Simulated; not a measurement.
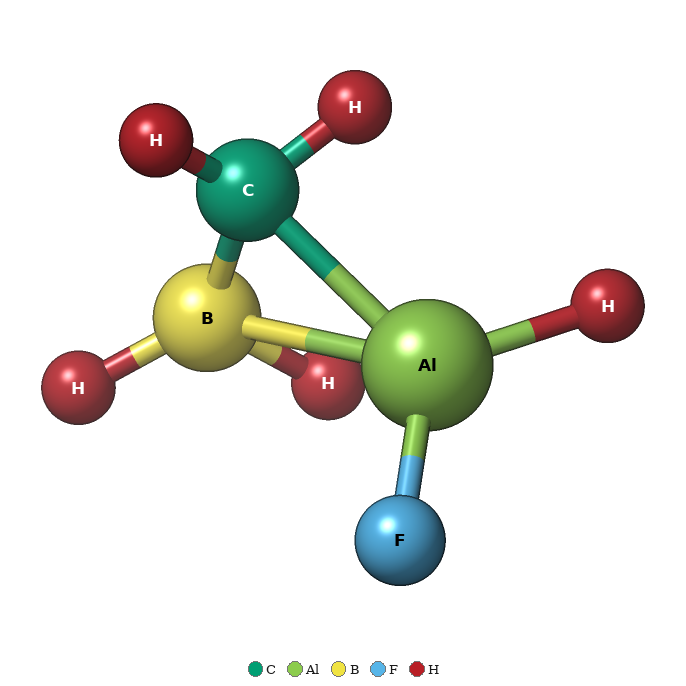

Computed geometry: PBE0-D4/def2-TZVP optimisation. No frequency run is at hand to confirm it as a minimum. Properties computed with RKS PBE0-D4/def2-TZVPP.

### Give the HOMO energy (Kohn–Sham orbital) at this level.

−8.29 eV.

### Estimate the HOMO–LUMO gap.

6.60 eV.

### Estimate the dispersion correction.

−11.9 kJ/mol.

Time and hardware: a run of the PBE0-D4/def2-TZVPP calculation behind this (9 atoms in its input) took 1.7 s on 2 threads of Intel Xeon 6975P-C. The host was shared, so the time is rough. The program was a development build.
